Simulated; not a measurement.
# TlS: from a guess to a relaxed structure, part 3 of 4

Aim: relax a trial structure of TlS and see where it ends.

DFT PBE, scalar-relativistic, plane waves, PAW. Earlier steps stand in the parts before.

## 4. Relaxation on the finer mesh

The end of the coarse run is made exact in the group found at a tolerance of 0.06 Å and reduced to its primitive cell.

input.yaml

```yaml
crystal:
  lattice:
    - [3.2100391086, 0.0, 0.0]
    - [-1.6050195543, 2.7799754152, 0.0]
    - [0.0, 0.0, 5.6983935025]
  atoms:
    - { symbol: Tl, position: [0.0, 0.0, 0.5] }
    - { symbol: S, position: [0.0, 0.0, 0.0] }
basis:
  ecutwfc: 420
kpoints:
  mp_grid: { grid: [18, 18, 10] }
hamiltonian:
  xc: pbe
scf:
  occupations: { method: gaussian, width: 0.1 }
output:
  forces: true
  stress: true
  eigenvalues: true
relax:
  adjacent_minimum: "off"
  f_tol: 0.01
  max_steps: 80
  cell: { stress_tol: 0.05 }
```

Run with:

```console
$ dft run input.yaml --threads 1 --pin off --max-ram 2560MiB --backend cpu --events-out ev --progress --plain --runs-dir out
```

Standard output:

```text
Warning: RAYON_NUM_THREADS=1 ignored (pool sized by the plan → 1); use --threads N
Engine: dft, aarch64-unknown-linux-gnu
Pseudopotentials: kind: paw
Pseudopotential: Tl, paw, valence charge 13, recommended cutoff 420 eV (normal), Tl.paw
Pseudopotential: S, paw, valence charge 6, recommended cutoff 420 eV (normal), S.paw
Functional definition: PBE
  parameter kappa = 0.804
  parameter beta = 0.06672455060314922
  exchange = pbe_x(kappa = kappa, mu = beta*pi^2/3)
  correlation = pbe_c(beta = beta)
Crystal: 2 atoms, lattice volume = 50.851 Å³
Basis set: ecut = 420 eV, 1015 PW (Γ), exchange–correlation on 48×48×80 points (8 copies of the dense FFT grid, shifted against one another)
Bands: 14, of which v1, the nominal top of the filled ones, is band 10 counted from 1 (9 counted from 0)
Symmetry: 24 space group operations
Space group: P6/mmm (ITA 191), of the structure as read, at distance tolerance 3.7e-5 Å
k-points: 222 of 3240
Non-local potential: Tl, projectors of the file, l = 0: 2, l = 1: 2, l = 2: 2, l = 3: 1
Non-local potential: S, projectors of the file, l = 0: 2, l = 1: 2, l = 2: 2
PAW form: soft (Blöchl's): semilocal exchange-correlation on the pseudo side does not see the compensation charge
PAW one-centre angular grid: Tl, 590 points (default); XC on 64 Gauss nodes
PAW one-centre angular grid: S, 110 points (default); XC on 64 Gauss nodes
Initial density: superposition of atomic densities (neutral atoms: chi_scale 0, normalization atom), corrected by the library's trained network
Initial wavefunctions: pseudopotential atomic-orbital guess
Functional: x = pbe(κ = 0.804, μ = 0.2195149727645171), c = pbe(β = 0.06672455060314922)
SCF iter   1: F=—  HF=-12345.227848 eV  |F-HF|=—  |Δ(HF+E_count)|=         —  Δρ=6.70e-3  dr2=1.04e-1  ethr=1.77e-3  ⟨swp⟩=5.3  Hψ=17642  notcnv=0
preconditioner: auto → Kerker (q_TF=auto, 2.315 Å⁻¹)  [metal: Δε(μ)=0.010 eV  Ē_g=13.523 eV  σ=0.100 eV  W_gap=0.05  n_scr=10 (ndim 8)  ℏωp=22.7 eV  f_vac=0.000  D(μ)=1.57/eV (n_scr^D=10)]
SCF iter   2: F=—  HF=-12345.212717 eV  |F-HF|=—  |Δ(HF+E_count)|=   1.51e-2  Δρ=2.94e-3  dr2=2.30e-2  ethr=5.46e-4  ⟨swp⟩=1.0  Hψ=4884  notcnv=0  defer=2
SCF iter   3: F=—  HF=-12345.209123 eV  |F-HF|=—  |Δ(HF+E_count)|=   3.59e-3  Δρ=1.09e-3  dr2=7.91e-4  ethr=1.21e-4  ⟨swp⟩=1.0  Hψ=3024  notcnv=0  defer=3
SCF iter   4: F=—  HF=-12345.209062 eV  |F-HF|=—  |Δ(HF+E_count)|=   6.15e-5  Δρ=4.33e-4  dr2=5.02e-4  ethr=4.16e-6  ⟨swp⟩=2.2  Hψ=4936  notcnv=0  defer=3
SCF iter   5: F=—  HF=-12345.209000 eV  |F-HF|=—  |Δ(HF+E_count)|=   6.17e-5  Δρ=1.13e-4  dr2=6.12e-6  ethr=2.64e-6  ⟨swp⟩=1.0  Hψ=3024  notcnv=0  defer=3
SCF iter   6: F=—  HF=-12345.209046 eV  |F-HF|=—  |Δ(HF+E_count)|=   4.63e-5  Δρ=2.13e-5  dr2=4.53e-7  ethr=3.22e-8  ⟨swp⟩=2.1  Hψ=5093  notcnv=0  defer=3
SCF iter   7: F=—  HF=-12345.209047 eV  |F-HF|=—  |Δ(HF+E_count)|=   2.34e-7  Δρ=9.88e-6  dr2=1.60e-7  ethr=5.26e-10  ⟨swp⟩=7.1  Hψ=15487  notcnv=0
SCF iter   8: F=-12345.209047 eV  HF=-12345.209047 eV  |F-HF|=2.69e-10  |Δ(HF+E_count)|=   1.39e-8  Δρ=1.29e-6  dr2=1.45e-9  ethr=5.26e-10  ⟨swp⟩=4.0  Hψ=8853  notcnv=0
SCF 1 converged in 8 iterations: F = -12345.209047 eV  dr2 = 1.45e-9
relax step   1: F+E_penalty+E_count = -12345.20904659 eV  Δ(F+E_penalty+E_count) = +0.000e0 eV  max|allowed force component| = 3.819e-28 eV/Å  Δτ_max = 0.0000 Å  P = -0.582 GPa  Ω = 50.851 Å³  (8 SCF iters, dr2 threshold 1.00e-7 eV, accepted)
Crystal: 2 atoms, lattice volume = 49.773 Å³
Basis set: ecut = 420 eV, 931 PW (Γ), exchange–correlation on 48×48×80 points (8 copies of the dense FFT grid, shifted against one another)
Initial density: handed on by an earlier stage of this run
Initial wavefunctions: those handed on with the density
iter 1 solved again at ethr=1.88e-4 eV; its pass at ethr=3.10e-3 eV (dr2=3.57e-2 eV) is discarded
SCF iter   1: F=—  HF=-12345.234446 eV  |F-HF|=—  |Δ(HF+E_count)|=         —  Δρ=3.95e-3  dr2=3.53e-2  ethr=1.88e-4  ⟨swp⟩=1.0  Hψ=21578  notcnv=0
preconditioner: auto → Kerker (q_TF=auto, 2.324 Å⁻¹)  [metal: Δε(μ)=0.009 eV  Ē_g=13.622 eV  σ=0.100 eV  W_gap=0.05  n_scr=10 (ndim 8)  ℏωp=22.9 eV  f_vac=0.000  D(μ)=1.27/eV (n_scr^D=2)]
SCF iter   2: F=—  HF=-12345.229535 eV  |F-HF|=—  |Δ(HF+E_count)|=   4.91e-3  Δρ=1.97e-3  dr2=1.02e-2  ethr=1.86e-4  ⟨swp⟩=1.0  Hψ=3108  notcnv=0
SCF iter   3: F=—  HF=-12345.227546 eV  |F-HF|=—  |Δ(HF+E_count)|=   1.99e-3  Δρ=5.42e-4  dr2=3.61e-4  ethr=5.35e-5  ⟨swp⟩=1.0  Hψ=3108  notcnv=0
SCF iter   4: F=—  HF=-12345.227468 eV  |F-HF|=—  |Δ(HF+E_count)|=   7.87e-5  Δρ=1.68e-4  dr2=4.63e-5  ethr=1.90e-6  ⟨swp⟩=2.0  Hψ=4497  notcnv=0
SCF iter   5: F=—  HF=-12345.227509 eV  |F-HF|=—  |Δ(HF+E_count)|=   4.12e-5  Δρ=4.14e-5  dr2=1.23e-6  ethr=2.44e-7  ⟨swp⟩=2.5  Hψ=4867  notcnv=0
SCF iter   6: F=-12345.227509 eV  HF=-12345.227509 eV  |F-HF|=4.33e-8  |Δ(HF+E_count)|=   4.76e-7  Δρ=1.17e-5  dr2=8.58e-8  ethr=1.05e-9  ⟨swp⟩=5.9  Hψ=15533  notcnv=0
SCF 2 converged in 6 iterations: F = -12345.227509 eV  dr2 = 8.58e-8
relax step   2: F+E_penalty+E_count = -12345.22750946 eV  Δ(F+E_penalty+E_count) = -1.846e-2 eV  max|allowed force component| = 9.758e-33 eV/Å  Δτ_max = 0.0000 Å  P = -0.107 GPa  Ω = 49.773 Å³  energy of the carried Pulay correction = +2.074e-4 eV  (6 SCF iters, dr2 threshold 2.00e-7 eV, accepted)
Crystal: 2 atoms, lattice volume = 49.388 Å³
Basis set: ecut = 420 eV, 943 PW (Γ), exchange–correlation on 48×48×80 points (8 copies of the dense FFT grid, shifted against one another)
iter 1 solved again at ethr=2.96e-5 eV; its pass at ethr=3.10e-3 eV (dr2=5.62e-3 eV) is discarded
SCF iter   1: F=—  HF=-12345.231027 eV  |F-HF|=—  |Δ(HF+E_count)|=         —  Δρ=1.64e-3  dr2=5.44e-3  ethr=2.96e-5  ⟨swp⟩=1.1  Hψ=20594  notcnv=0
preconditioner: auto → Kerker (q_TF=auto, 2.327 Å⁻¹)  [metal: Δε(μ)=0.018 eV  Ē_g=13.653 eV  σ=0.100 eV  W_gap=0.10  n_scr=10 (ndim 8)  ℏωp=23.0 eV  f_vac=0.000  D(μ)=1.14/eV (n_scr^D=2)]
SCF iter   2: F=—  HF=-12345.230265 eV  |F-HF|=—  |Δ(HF+E_count)|=   7.62e-4  Δρ=9.34e-4  dr2=1.97e-3  ethr=2.86e-5  ⟨swp⟩=1.0  Hψ=3108  notcnv=0
SCF iter   3: F=—  HF=-12345.229811 eV  |F-HF|=—  |Δ(HF+E_count)|=   4.54e-4  Δρ=2.24e-4  dr2=9.91e-5  ethr=1.04e-5  ⟨swp⟩=1.0  Hψ=3109  notcnv=0
SCF iter   4: F=—  HF=-12345.229828 eV  |F-HF|=—  |Δ(HF+E_count)|=   1.74e-5  Δρ=8.94e-5  dr2=5.19e-6  ethr=5.22e-7  ⟨swp⟩=1.2  Hψ=3180  notcnv=0
SCF iter   5: F=—  HF=-12345.229828 eV  |F-HF|=—  |Δ(HF+E_count)|=   2.58e-7  Δρ=2.16e-5  dr2=3.59e-7  ethr=2.73e-8  ⟨swp⟩=2.5  Hψ=5191  notcnv=0
SCF iter   6: F=-12345.229828 eV  HF=-12345.229828 eV  |F-HF|=2.18e-8  |Δ(HF+E_count)|=   5.76e-8  Δρ=6.81e-6  dr2=2.12e-8  ethr=1.05e-9  ⟨swp⟩=5.1  Hψ=14247  notcnv=0
SCF 3 converged in 6 iterations: F = -12345.229828 eV  dr2 = 2.12e-8
relax step   3: F+E_penalty+E_count = -12345.22982824 eV  Δ(F+E_penalty+E_count) = -2.319e-3 eV  max|allowed force component| = 6.163e-33 eV/Å  Δτ_max = 0.0000 Å  P = +0.069 GPa  Ω = 49.388 Å³  energy of the carried Pulay correction = +2.843e-4 eV  (6 SCF iters, dr2 threshold 2.00e-7 eV, accepted)
Crystal: 2 atoms, lattice volume = 49.534 Å³
iter 1 solved again at ethr=3.45e-6 eV; its pass at ethr=3.10e-3 eV (dr2=6.56e-4 eV) is discarded
SCF iter   1: F=—  HF=-12345.230329 eV  |F-HF|=—  |Δ(HF+E_count)|=         —  Δρ=5.63e-4  dr2=6.70e-4  ethr=3.45e-6  ⟨swp⟩=2.0  Hψ=20161  notcnv=0
preconditioner: auto → Kerker (q_TF=auto, 2.326 Å⁻¹)  [metal: Δε(μ)=0.009 eV  Ē_g=13.625 eV  σ=0.100 eV  W_gap=0.05  n_scr=10 (ndim 8)  ℏωp=23.0 eV  f_vac=0.000  D(μ)=1.47/eV (n_scr^D=10)]
SCF iter   2: F=—  HF=-12345.230243 eV  |F-HF|=—  |Δ(HF+E_count)|=   8.61e-5  Δρ=2.64e-4  dr2=1.54e-4  ethr=3.45e-6  ⟨swp⟩=1.0  Hψ=3108  notcnv=0
SCF iter   3: F=—  HF=-12345.230257 eV  |F-HF|=—  |Δ(HF+E_count)|=   1.38e-5  Δρ=7.82e-5  dr2=1.56e-5  ethr=8.10e-7  ⟨swp⟩=1.0  Hψ=3108  notcnv=0
SCF iter   4: F=—  HF=-12345.230253 eV  |F-HF|=—  |Δ(HF+E_count)|=   3.69e-6  Δρ=3.87e-5  dr2=8.88e-7  ethr=8.19e-8  ⟨swp⟩=1.0  Hψ=3117  notcnv=0
SCF iter   5: F=-12345.230253 eV  HF=-12345.230253 eV  |F-HF|=7.59e-9  |Δ(HF+E_count)|=   9.97e-8  Δρ=8.86e-6  dr2=3.60e-8  ethr=1.05e-9  ⟨swp⟩=5.2  Hψ=14757  notcnv=0
SCF 4 converged in 5 iterations: F = -12345.230253 eV  dr2 = 3.60e-8
relax step   4: F+E_penalty+E_count = -12345.23025308 eV  Δ(F+E_penalty+E_count) = -4.248e-4 eV  max|allowed force component| = 2.478e-32 eV/Å  Δτ_max = 0.0000 Å  P = -0.019 GPa  Ω = 49.534 Å³  energy of the carried Pulay correction = +2.554e-4 eV  (5 SCF iters, dr2 threshold 2.00e-7 eV, accepted)
Initial wavefunctions: pseudopotential atomic-orbital guess (no wavefunctions were taken with the density)
iter 1 solved again at ethr=2.57e-7 eV; its pass at ethr=3.10e-3 eV (dr2=4.88e-5 eV) is discarded
SCF iter   1: F=—  HF=-12345.229974 eV  |F-HF|=—  |Δ(HF+E_count)|=         —  Δρ=5.46e-5  dr2=2.19e-7  ethr=2.57e-7  ⟨swp⟩=3.3  Hψ=26433  notcnv=0
preconditioner: auto → Kerker (q_TF=auto, 2.326 Å⁻¹)  [metal: Δε(μ)=0.007 eV  Ē_g=13.627 eV  σ=0.100 eV  W_gap=0.04  n_scr=10 (ndim 8)  ℏωp=23.0 eV  f_vac=0.000  D(μ)=1.42/eV (n_scr^D=4)]
SCF iter   2: F=—  HF=-12345.230017 eV  |F-HF|=—  |Δ(HF+E_count)|=   4.31e-5  Δρ=2.90e-5  dr2=5.97e-8  ethr=1.15e-9  ⟨swp⟩=2.2  Hψ=5017  notcnv=0
SCF iter   3: F=—  HF=-12345.230017 eV  |F-HF|=—  |Δ(HF+E_count)|=   2.38e-7  Δρ=2.03e-6  dr2=1.11e-9  ethr=3.14e-10  ⟨swp⟩=2.0  Hψ=4953  notcnv=0
SCF iter   4: F=—  HF=-12345.230017 eV  |F-HF|=—  |Δ(HF+E_count)|=   1.25e-9  Δρ=4.81e-7  dr2=1.53e-10  ethr=5.83e-12  ⟨swp⟩=2.1  Hψ=5066  notcnv=0
SCF iter   5: F=—  HF=-12345.230017 eV  |F-HF|=—  |Δ(HF+E_count)|=  1.16e-10  Δρ=1.87e-7  dr2=2.23e-11  ethr=1.00e-12  ⟨swp⟩=2.5  Hψ=4572  notcnv=0
SCF iter   6: F=-12345.230017 eV  HF=-12345.230017 eV  |F-HF|=3.64e-12  |Δ(HF+E_count)|=  2.18e-11  Δρ=4.35e-8  dr2=1.16e-12  ethr=1.00e-12  ⟨swp⟩=5.0  Hψ=12539  notcnv=0
SCF 5 converged in 6 iterations: F = -12345.230017 eV  dr2 = 1.16e-12
relax step   5: F+E_penalty+E_count = -12345.23001742 eV  Δ(F+E_penalty+E_count) = +2.357e-4 eV  max|allowed force component| = 4.725e-32 eV/Å  Δτ_max = 0.0000 Å  P = -0.020 GPa  Ω = 49.534 Å³  stress off target by 3.96e-2 GPa  SCF on the basis re-selected at this cell (its energy is not comparable with the rows above)  (6 SCF iters)
basis re-selected at this cell: Δ(F+E_penalty+E_count) = +2.357e-4 eV, ΔP = -0.001 GPa vs the last step (what re-selecting the basis moved, of the pressure what is left beyond the Pulay correction that the steps carried, after the strain that the cell walked since its last selection, with what the two solves' SCF thresholds leave and, on support functions, any second-order correction that the steps lacked; it is no measure of the basis error at this ecutwfc). This SCF's stress stands 3.96e-2 GPa from its target on what of the cell is left free (relax.cell.stress_tol is 5.00e-2 GPa) and its largest allowed force component is 4.72e-32 eV/Å (relax.f_tol is 1.00e-2 eV/Å): within both
SCF converged after 6 iterations
Free energy (F): -12345.230017 eV
Harris-Foulkes:  -12345.230017 eV  (|F-HF|=3.64e-12)
Internal energy: -12345.222933 eV  (E = F + TS)
E sigma→0 (E₀):  -12345.226475 eV
Entropy (-TS):   -0.007085 eV (-3.542 meV/atom)
Fermi energy:    7.906854 eV
--- Per-component energies (eV) ---
  E_band       = -8.487908
  E_kinetic    = 437.536725
  E_local      = -1142.193839  (includes V_loc(G=0)·N_el)
  E_nonlocal   = 346.404211
  E_hartree    = 427.973621
  E_xc         = -325.515165
  E_vxc        = -226.626320  (∫ρ·V_xc dr)
  E_paw        = -10765.552691  (= ΣΔE_a)
  E_vpaw       = -279.555969  (= ΣTr[D̂ρ^β])
  E_aug_tail   = 0.000036  (compensation charges beyond the density's cutoff)
  E_ewald      = -1323.875830
  E_smearing   = -0.007085  (= −TS)
  E_closure    = 0.000000  (closes the sum)
  Σ components = -12345.230017   (vs F -12345.230017, Δ=0.00e0)
--- Forces (eV/Å), atoms counted from 1 ---
  atom   1  Tl    -0.00000000     0.00000000     0.00000000
  atom   2  S      0.00000000     0.00000000     0.00000000
  max |Σ_I F_I| component: 8.63e-32 eV/Å
--- Stress (GPa, compression-positive) ---
       -0.039590       0.000000       0.000000
        0.000000      -0.039590      -0.000000
        0.000000      -0.000000       0.018419
  P = ⅓ Tr σ = -0.0203 GPa (-0.203 kbar)
--- Band table (eV; the first three rows and the last of 222) ---
  k-point 0: bands = ["-5.4300", "-3.9961", "-3.7209", "-3.7209", "-3.0739", "-3.0739", "-0.1375", "3.4316", "9.3589", "9.3589", "12.3360", "17.1387", "18.6838", "19.7544"]
  k-point 1: bands = ["-5.4096", "-4.0006", "-3.7209", "-3.7209", "-3.0740", "-3.0740", "-0.2812", "3.6820", "9.3630", "9.3630", "12.0179", "17.1704", "18.8754", "19.7501"]
  k-point 2: bands = ["-5.3537", "-4.0137", "-3.7208", "-3.7208", "-3.0743", "-3.0743", "-0.6051", "4.3255", "9.3741", "9.3741", "11.2168", "17.1837", "19.4010", "19.7391"]
  k-point 221: bands = ["-3.4810", "-3.4810", "-3.4702", "-3.4702", "-3.2237", "-3.1712", "3.9859", "5.1079", "5.1079", "8.6261", "8.6261", "8.9760", "13.5693", "17.2252"]
--- Relaxed structure (4 steps of the walk, 4 accepted, 1 SCFs on fresh bases) ---
  F+E_penalty+E_count = -12345.23001742 eV   max|allowed force component| = 4.725e-32 eV/Å   (the final SCF, on the basis selected at the relaxed cell)
  cell:  # Å, volume = 49.5338 Å³
    - [3.1352310238683465, -7.119862706275415e-33, 2.5030767326749507e-32]
    - [-1.5676155119341733, 2.715189713403084, 6.175249198622663e-33]
    - [3.179505889494311e-32, 3.831205854421717e-32, 5.8187837408635845]
  atoms:
    - { symbol: Tl, position: [1.6213022845658998e-33, -9.02065952076319e-38, 0.5] }
    - { symbol: S, position: [-1.621302284565902e-33, 9.020659520741892e-38, -4.4007513357124686e-38] }
```

Wall time 41 s (1 thread of Arm Neoverse V1, shared host); peak memory 0.43 GiB.

The steps of the relaxation:

| step | E - E(step 1) (eV/cell) | largest force component (eV/Å) | pressure (GPa) | volume (Å³) |
| --- | --- | --- | --- | --- |
| 1 | 0.0000 | 0.0000 | -0.58 | 50.85 |
| 2 | -0.0185 | 0.0000 | -0.11 | 49.77 |
| 3 | -0.0208 | 0.0000 | 0.07 | 49.39 |
| 4 | -0.0212 | 0.0000 | -0.02 | 49.53 |
| 5 | -0.0210 | 0.0000 | -0.02 | 49.53 |

Step 1 is the start. Step 5 repeats the geometry before it on a plane-wave basis chosen anew for that cell, so its energy need not be comparable with the rows above.

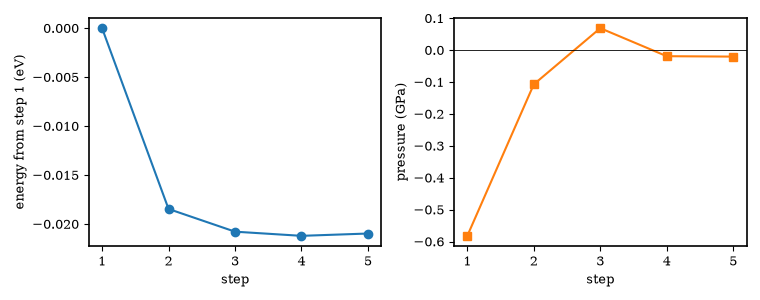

Energy and pressure along the relaxation.

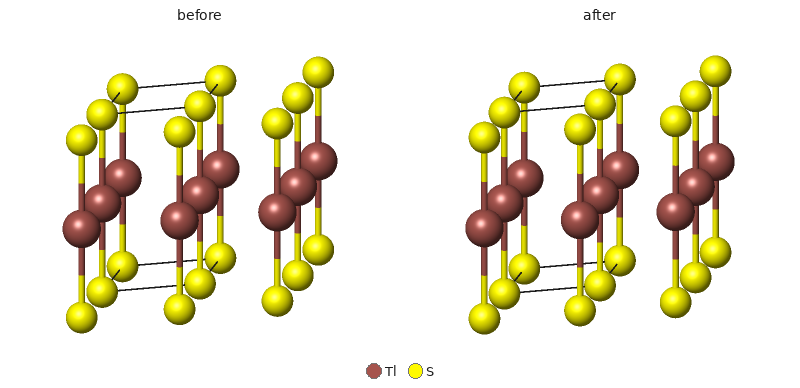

The structure before (left) and after (right) the relaxation, drawn at the same scale.

|  | before | after | change |
| --- | --- | --- | --- |
| a (Å) | 3.210 | 3.135 | -2.3 % |
| b (Å) | 3.210 | 3.135 | -2.3 % |
| c (Å) | 5.698 | 5.819 | +2.1 % |
| volume (Å³/atom) | 25.43 | 24.77 | -2.6 % |
| shortest distance (Å) | 2.849 | 2.909 | +2.1 % |
| space group (0.01 Å) | P6/mmm | P6/mmm | same |

Forces and stress were held to the start's 24 operations: a distortion of lower symmetry was not tested.

(Part 3 of 4 ends here.)
